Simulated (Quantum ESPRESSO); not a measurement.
**Run report: TmN, projected density-of-states run (part 1 of 3)**

System: TmN (Fm-3m, 2 atoms in the cell).
Method: Kohn-Sham DFT of a periodic cell, PBE, DFT+U, SSSP 1.3 efficiency PBE, spin-polarised (Quantum ESPRESSO 7.5).

The structure was built on a prototype by a generator; it need not be a known phase.

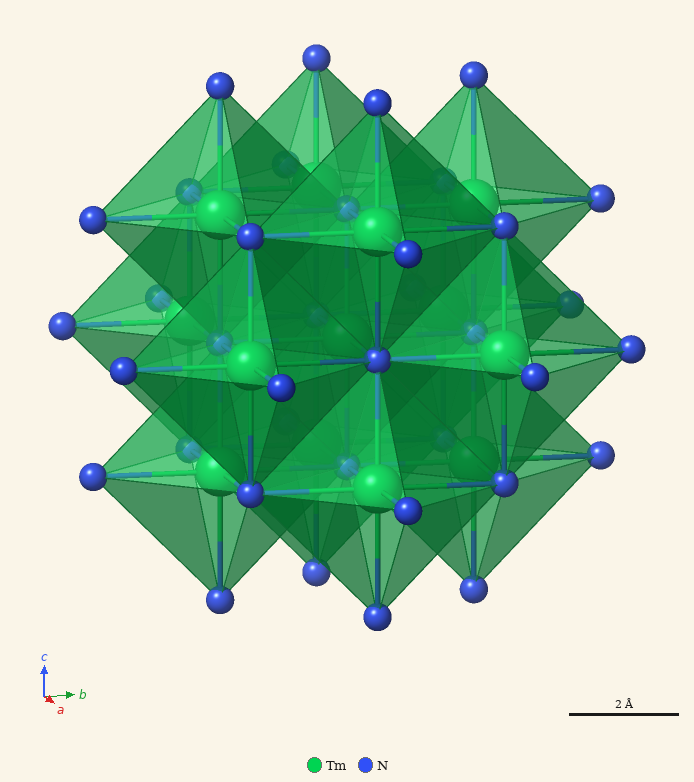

The input geometry (polyhedral view of the cell 4 times as large as that of the calculation, set on its symmetry axes, seen slightly off an axis; polyhedra are completed across the faces of the cell).

Input:
```
&CONTROL
  calculation = 'scf'
  prefix = 'pwscf'
  outdir = './tmp'
  pseudo_dir = './pseudo'
  tprnfor = .true.
  disk_io = 'low'
/
&SYSTEM
  ibrav = 0
  nat = 2
  ntyp = 2
  ecutwfc = 60
  ecutrho = 480
  nbnd = 24
  occupations = 'smearing'
  smearing = 'gaussian'
  degauss = 0.00367493
  nspin = 2
  starting_magnetization(1) = 0.087
  starting_magnetization(2) = 0
  tot_magnetization = 2
  nosym = .true.
/
&ELECTRONS
  conv_thr = 8d-08
  electron_maxstep = 120
  mixing_beta = 0.3
  mixing_ndim = 12
  startingpot = 'file'
  mixing_fixed_ns = 12
/
ATOMIC_SPECIES
Tm   168.9342 Tm.paw.z_23.atompaw.wentzcovitch.v1.2.upf
N     14.0070 N.pbe-n-radius_5.UPF
CELL_PARAMETERS angstrom
   0.0000000000    2.4044996600    2.4044996600
   2.4044996600    0.0000000000    2.4044996600
   2.4044996600    2.4044996600    0.0000000000
ATOMIC_POSITIONS crystal
Tm     0.5000000000    0.5000000000    0.5000000000
N      0.0000000000    0.0000000000    0.0000000000
K_POINTS automatic
4 4 4 0 0 0
HUBBARD {atomic}
U Tm-4f 6.0
```

File nscf.in:
```
&CONTROL
  calculation = 'nscf'
  prefix = 'pwscf'
  outdir = './tmp'
  pseudo_dir = './pseudo'
  disk_io = 'low'
/
&SYSTEM
  ibrav = 0
  nat = 2
  ntyp = 2
  ecutwfc = 60
  ecutrho = 480
  nbnd = 24
  occupations = 'tetrahedra_opt'
  nspin = 2
  starting_magnetization(1) = 0.087
  starting_magnetization(2) = 0
  nosym = .true.
/
&ELECTRONS
  conv_thr = 1d-08
  electron_maxstep = 120
  mixing_beta = 0.3
  mixing_ndim = 12
  startingpot = 'file'
  mixing_fixed_ns = 12
/
ATOMIC_SPECIES
Tm   168.9342 Tm.paw.z_23.atompaw.wentzcovitch.v1.2.upf
N     14.0070 N.pbe-n-radius_5.UPF
CELL_PARAMETERS angstrom
   0.0000000000    2.4044996600    2.4044996600
   2.4044996600    0.0000000000    2.4044996600
   2.4044996600    2.4044996600    0.0000000000
ATOMIC_POSITIONS crystal
Tm     0.5000000000    0.5000000000    0.5000000000
N      0.0000000000    0.0000000000    0.0000000000
K_POINTS automatic
6 6 6 0 0 0
HUBBARD {atomic}
U Tm-4f 6.0
```

File projwfc.in:
```
&PROJWFC
  prefix = 'pwscf'
  outdir = './tmp'
  filpdos = 'p'
  Emin = -15
  Emax = 10
  DeltaE = 0.05
/
```

File start.in:
```
&CONTROL
  calculation = 'scf'
  prefix = 'pwscf'
  outdir = './tmp'
  pseudo_dir = './pseudo'
  disk_io = 'nowf'
/
&SYSTEM
  ibrav = 0
  nat = 2
  ntyp = 2
  ecutwfc = 60
  ecutrho = 480
  nbnd = 24
  occupations = 'smearing'
  smearing = 'gaussian'
  degauss = 0.00367493
  nspin = 2
  starting_magnetization(1) = 0.087
  starting_magnetization(2) = 0
  tot_magnetization = 2
  nosym = .true.
/
&ELECTRONS
  conv_thr = 8d-08
  electron_maxstep = 1
  mixing_beta = 0.3
  mixing_ndim = 12
  scf_must_converge = .false.
/
ATOMIC_SPECIES
Tm   168.9342 Tm.paw.z_23.atompaw.wentzcovitch.v1.2.upf
N     14.0070 N.pbe-n-radius_5.UPF
CELL_PARAMETERS angstrom
   0.0000000000    2.4044996600    2.4044996600
   2.4044996600    0.0000000000    2.4044996600
   2.4044996600    2.4044996600    0.0000000000
ATOMIC_POSITIONS crystal
Tm     0.5000000000    0.5000000000    0.5000000000
N      0.0000000000    0.0000000000    0.0000000000
K_POINTS automatic
4 4 4 0 0 0
HUBBARD {atomic}
U Tm-4f 6.0
```

Command:
```bash
OMP_NUM_THREADS=1 pw.x -in start.in > start.out
cp occup.txt tmp/pwscf.save/occup.txt
OMP_NUM_THREADS=1 pw.x -in pw.in > pw.out
OMP_NUM_THREADS=1 pw.x -in nscf.in > nscf.out
OMP_NUM_THREADS=1 projwfc.x -in projwfc.in > projwfc.out
```

The program's output:
```
This program is part of the open-source Quantum ESPRESSO suite
     for quantum simulation of materials; please cite
         "P. Giannozzi et al., J. Phys.:Condens. Matter 21 395502 (2009);
         "P. Giannozzi et al., J. Phys.:Condens. Matter 29 465901 (2017);
         "P. Giannozzi et al., J. Chem. Phys. 152 154105 (2020);
          URL
     in publications or presentations arising from this work. More details at

     file Tm.paw.z_23.atompaw.wentzcovitch.v1.2.upf: wavefunction(s)  6S 0P 5D 0D 4F 0F renormalized

     G-vector sticks info
     --------------------
     sticks:   dense  smooth     PW     G-vecs:    dense   smooth      PW
     Sum        1369     673    211                33487    11791    2085

     Using Slab Decomposition

     bravais-lattice index     =            0
     lattice parameter (alat)  =       6.4260  a.u.
     unit-cell volume          =     187.6293 (a.u.)^3
     number of atoms/cell      =            2
     number of atomic types    =            2
     number of electrons       =        28.00 (up:  15.00, down:  13.00)
     number of Kohn-Sham states=           24
     kinetic-energy cutoff     =      60.0000  Ry
     charge density cutoff     =     480.0000  Ry
     scf convergence threshold =      8.0E-08
     mixing beta               =       0.3000
     number of iterations used =           12  plain     mixing
     Exchange-correlation= PBE
                           (   1   4   3   4   0   0   0)
     Hubbard projectors: atomic
     Hubbard parameters of DFT+U (Dudarev formulation) in eV:
     U(Tm-4f) =  6.0000

     Internal variables: lda_plus_u =T, lda_plus_u_kind = 0

     Internal variables: orbital_resolved =F, hub_pot_fix =F, apply_U = F

     celldm(1)=   6.425968  celldm(2)=   0.000000  celldm(3)=   0.000000
     celldm(4)=   0.000000  celldm(5)=   0.000000  celldm(6)=   0.000000

     crystal axes: (cart. coord. in units of alat)
               a(1) = (   0.000000   0.707107   0.707107 )
               a(2) = (   0.707107   0.000000   0.707107 )
               a(3) = (   0.707107   0.707107   0.000000 )

     reciprocal axes: (cart. coord. in units 2 pi/alat)
               b(1) = ( -0.707107  0.707107  0.707107 )
               b(2) = (  0.707107 -0.707107  0.707107 )
               b(3) = (  0.707107  0.707107 -0.707107 )

     PseudoPot. # 1 for Tm read from file:
     Tm.paw.z_23.atompaw.wentzcovitch.v1.2.upf
     Pseudo is Projector augmented-wave + core cor, Zval = 23.0
     Generated using ATOMPAW code
     Shape of augmentation charge: BESSEL
     Using radial grid of 1116 points,  8 beta functions with:
                l(1) =   0
                l(2) =   0
                l(3) =   1
                l(4) =   1
                l(5) =   2
                l(6) =   2
                l(7) =   3
                l(8) =   3
     Q(r) pseudized with 0 coefficients

     PseudoPot. # 2 for N  read from file:
     N.pbe-n-radius_5.UPF
     Pseudo is Ultrasoft + core correction, Zval =  5.0
     Generated using "atomic" code by A. Dal Corso  v.5.1
     Using radial grid of 1085 points,  4 beta functions with:
                l(1) =   0
                l(2) =   0
                l(3) =   1
                l(4) =   1
     Q(r) pseudized with 0 coefficients

     atomic species   valence    mass     pseudopotential
     Tm               23.00   168.93420     Tm( 1.00)
     N                 5.00    14.00700     N ( 1.00)

     Starting magnetic structure
     atomic species   magnetization
     Tm              0.087
     N               0.000

     No symmetry found

   Cartesian axes

     site n.     atom                  positions (alat units)
         1        Tm     tau(   1) = (   0.7071068   0.7071068   0.7071068  )
         2        N      tau(   2) = (   0.0000000   0.0000000   0.0000000  )

     number of k points=    36  Gaussian smearing, width (Ry)=  0.0037
                       cart. coord. in units 2pi/alat
        k(    1) = (   0.0000000   0.0000000   0.0000000), wk =   0.0156250
        k(    2) = (   0.1767767   0.1767767  -0.1767767), wk =   0.0312500
        k(    3) = (  -0.3535534  -0.3535534   0.3535534), wk =   0.0156250
        k(    4) = (   0.1767767  -0.1767767   0.1767767), wk =   0.0312500
        k(    5) = (   0.3535534   0.0000000   0.0000000), wk =   0.0312500
        k(    6) = (  -0.1767767  -0.5303301   0.5303301), wk =   0.0312500
        k(    7) = (   0.0000000  -0.3535534   0.3535534), wk =   0.0312500
        k(    8) = (  -0.3535534   0.3535534  -0.3535534), wk =   0.0156250
        k(    9) = (  -0.1767767   0.5303301  -0.5303301), wk =   0.0312500
        k(   10) = (  -0.7071068   0.0000000   0.0000000), wk =   0.0156250
        k(   11) = (  -0.1767767   0.1767767   0.1767767), wk =   0.0312500
        k(   12) = (   0.0000000   0.3535534   0.0000000), wk =   0.0312500
        k(   13) = (  -0.5303301  -0.1767767   0.5303301), wk =   0.0312500
        k(   14) = (  -0.3535534   0.0000000   0.3535534), wk =   0.0312500
        k(   15) = (   0.0000000   0.0000000   0.3535534), wk =   0.0312500
        k(   16) = (   0.1767767   0.1767767   0.1767767), wk =   0.0312500
        k(   17) = (  -0.3535534  -0.3535534   0.7071068), wk =   0.0312500
        k(   18) = (  -0.1767767  -0.1767767   0.5303301), wk =   0.0312500
        k(   19) = (  -0.5303301   0.5303301  -0.1767767), wk =   0.0312500
        k(   20) = (  -0.3535534   0.7071068  -0.3535534), wk =   0.0312500
        k(   21) = (  -0.8838835   0.1767767   0.1767767), wk =   0.0312500
        k(   22) = (  -0.7071068   0.3535534   0.0000000), wk =   0.0312500
        k(   23) = (  -0.3535534   0.3535534   0.0000000), wk =   0.0312500
        k(   24) = (  -0.1767767   0.5303301  -0.1767767), wk =   0.0312500
        k(   25) = (  -0.7071068   0.0000000   0.3535534), wk =   0.0312500
        k(   26) = (  -0.5303301   0.1767767   0.1767767), wk =   0.0312500
        k(   27) = (   0.3535534  -0.3535534  -0.3535534), wk =   0.0156250
        k(   28) = (   0.5303301  -0.1767767  -0.5303301), wk =   0.0312500
        k(   29) = (   0.0000000  -0.7071068   0.0000000), wk =   0.0156250
        k(   30) = (   0.5303301  -0.5303301  -0.1767767), wk =   0.0312500
        k(   31) = (   0.7071068  -0.3535534  -0.3535534), wk =   0.0312500
        k(   32) = (   0.1767767  -0.8838835   0.1767767), wk =   0.0312500
        k(   33) = (   0.3535534  -0.7071068   0.0000000), wk =   0.0312500
        k(   34) = (   0.0000000   0.0000000  -0.7071068), wk =   0.0156250
        k(   35) = (   0.1767767   0.1767767  -0.8838835), wk =   0.0312500
        k(   36) = (  -0.3535534  -0.3535534  -0.3535534), wk =   0.0156250

     Dense  grid:    33487 G-vectors     FFT dimensions: (  45,  45,  45)

     Smooth grid:    11791 G-vectors     FFT dimensions: (  32,  32,  32)

     Generating pointlists ...
     new r_m :   0.2917 (alat units)  1.8743 (a.u.) for type    1
     new r_m :   0.2917 (alat units)  1.8743 (a.u.) for type    2

     The initial density is read from file :
     ./tmp/pwscf.save/charge-density

     Number of Hubbard iterations with fixed ns = 12

     STARTING HUBBARD OCCUPATIONS:

     =================== HUBBARD OCCUPATIONS ===================
     ------------------------ ATOM    1 ------------------------
     Tr[ns(  1)] (up, down, total) =   7.00000  5.00000 12.00000
     Atomic magnetic moment for atom   1 =   2.00000
     SPIN  1
     eigenvalues:
       1.000  1.000  1.000  1.000  1.000  1.000  1.000
     eigenvectors (columns):
       1.000  0.000  0.000  0.000  0.000  0.000  0.000
       0.000  1.000  0.000  0.000  0.000  0.000  0.000
       0.000  0.000  1.000  0.000  0.000  0.000  0.000
       0.000  0.000  0.000  1.000  0.000  0.000  0.000
       0.000  0.000  0.000  0.000  1.000  0.000  0.000
       0.000  0.000  0.000  0.000  0.000  1.000  0.000
       0.000  0.000  0.000  0.000  0.000  0.000  1.000
     occupation matrix ns (before diag.):
       1.000  0.000  0.000  0.000  0.000  0.000  0.000
       0.000  1.000  0.000  0.000  0.000  0.000  0.000
       0.000  0.000  1.000  0.000  0.000  0.000  0.000
       0.000  0.000  0.000  1.000  0.000  0.000  0.000
       0.000  0.000  0.000  0.000  1.000  0.000  0.000
       0.000  0.000  0.000  0.000  0.000  1.000  0.000
       0.000  0.000  0.000  0.000  0.000  0.000  1.000
     SPIN  2
     eigenvalues:
      -0.000  0.000  1.000  1.000  1.000  1.000  1.000
     eigenvectors (columns):
       0.306 -0.186 -0.200 -0.445  0.167 -0.606 -0.488
       0.785  0.055  0.206  0.022  0.470  0.312  0.140
       0.063 -0.775 -0.211  0.576  0.066  0.029 -0.118
      -0.052 -0.398  0.747 -0.156 -0.066 -0.347  0.363
      -0.233  0.365  0.259  0.525  0.526 -0.384 -0.214
       0.382  0.231 -0.280  0.330 -0.360 -0.509  0.475
      -0.290 -0.135 -0.410 -0.245  0.579 -0.089  0.571
     occupation matrix ns (before diag.):
       0.872 -0.230 -0.163 -0.058  0.139 -0.074  0.064
      -0.230  0.381 -0.007  0.063  0.163 -0.312  0.235
      -0.163 -0.007  0.396 -0.305  0.297  0.155 -0.086
      -0.058  0.063 -0.305  0.839  0.133  0.112 -0.069
       0.139  0.163  0.297  0.133  0.813  0.005 -0.018
      -0.074 -0.312  0.155  0.112  0.005  0.801  0.142
       0.064  0.235 -0.086 -0.069 -0.018  0.142  0.898

     Number of occupied Hubbard levels =   12.0000

     Atomic wfc used for Hubbard projectors are NOT orthogonalized

     Starting wfcs are   36 randomized atomic wfcs

     Self-consistent Calculation

     iteration #  1     ecut=    60.00 Ry     beta= 0.30
     Davidson diagonalization with overlap
     c_bands:  2 eigenvalues not converged
     c_bands:  2 eigenvalues not converged
     c_bands:  1 eigenvalues not converged
     c_bands:  1 eigenvalues not converged
     c_bands:  2 eigenvalues not converged
     c_bands:  1 eigenvalues not converged
     c_bands:  1 eigenvalues not converged
     c_bands:  2 eigenvalues not converged
     c_bands:  1 eigenvalues not converged
     c_bands:  1 eigenvalues not converged
     c_bands:  2 eigenvalues not converged
     c_bands:  2 eigenvalues not converged
     c_bands:  2 eigenvalues not converged
     c_bands:  1 eigenvalues not converged
     c_bands:  1 eigenvalues not converged
     c_bands:  1 eigenvalues not converged
     c_bands:  2 eigenvalues not converged
     c_bands:  1 eigenvalues not converged
     c_bands:  1 eigenvalues not converged
     ethr =  1.00E-05,  avg # of iterations = 15.4

     =================== HUBBARD OCCUPATIONS ===================
     ------------------------ ATOM    1 ------------------------
     Tr[ns(  1)] (up, down, total) =   7.00026  6.12837 13.12863
     Atomic magnetic moment for atom   1 =   0.87189
     SPIN  1
     eigenvalues:
       1.000  1.000  1.000  1.000  1.000  1.000  1.000
     eigenvectors (columns):
      -0.015 -0.891  0.262 -0.010 -0.333  0.105  0.126
       0.594 -0.042 -0.126  0.438 -0.239 -0.614 -0.057
      -0.009 -0.026 -0.054  0.831  0.184  0.520  0.044
      -0.018  0.243 -0.063 -0.002 -0.777  0.324 -0.477
       0.024  0.269 -0.052 -0.006 -0.407  0.089  0.866
      -0.697 -0.144 -0.556  0.203 -0.135 -0.354  0.005
      -0.400  0.227  0.773  0.278 -0.101 -0.321 -0.026
     occupation matrix ns (before diag.):
       1.000  0.000 -0.000  0.000  0.000 -0.000  0.000
       0.000  1.000 -0.000  0.000 -0.000  0.000  0.000
      -0.000 -0.000  1.000  0.000  0.000 -0.000 -0.000
       0.000  0.000  0.000  1.000 -0.000 -0.000 -0.000
       0.000 -0.000  0.000 -0.000  1.000  0.000 -0.000
      -0.000  0.000 -0.000 -0.000  0.000  1.000 -0.000
       0.000  0.000 -0.000 -0.000 -0.000 -0.000  1.000
     SPIN  2
     eigenvalues:
       0.137  0.996  0.998  0.999  0.999  1.000  1.000
     eigenvectors (columns):
       0.343  0.126 -0.127  0.724  0.104  0.108 -0.551
       0.683 -0.237  0.360 -0.205 -0.475  0.282 -0.015
       0.368  0.582 -0.069 -0.296 -0.059 -0.639 -0.146
       0.059  0.419  0.027 -0.424  0.454  0.619 -0.224
      -0.357 -0.281  0.088 -0.318 -0.218 -0.123 -0.789
       0.260 -0.330 -0.873 -0.241  0.015  0.056 -0.014
      -0.284  0.474 -0.281  0.088 -0.712  0.315  0.040
     occupation matrix ns (before diag.):
       0.897 -0.202 -0.109 -0.017  0.106 -0.077  0.084
      -0.202  0.596 -0.217 -0.035  0.210 -0.153  0.168
      -0.109 -0.217  0.881 -0.020  0.114 -0.082  0.089
      -0.017 -0.035 -0.020  0.996  0.019 -0.013  0.014
       0.106  0.210  0.114  0.019  0.890  0.080 -0.087
      -0.077 -0.153 -0.082 -0.013  0.080  0.940  0.064
       0.084  0.168  0.089  0.014 -0.087  0.064  0.929

     Number of occupied Hubbard levels =   13.1286

     RESET ns to initial values (iter <= mixing_fixed_ns)

     total energy              =    -965.05040259 Ry
     estimated scf accuracy    <       5.37728842 Ry

     total magnetization       =     2.00 Bohr mag/cell
     absolute magnetization    =     2.00 Bohr mag/cell

     iteration #  2     ecut=    60.00 Ry     beta= 0.30
     Davidson diagonalization with overlap
     ethr =  1.00E-02,  avg # of iterations =  2.0

     RESET ns to initial values (iter <= mixing_fixed_ns)

     total energy              =    -965.92493875 Ry
     estimated scf accuracy    <       2.42489077 Ry
```

Timing: the Quantum ESPRESSO run behind this (2 atoms in its input) needed 2.9 min of wall time on one thread of Arm Neoverse V1. The host was shared with other jobs.
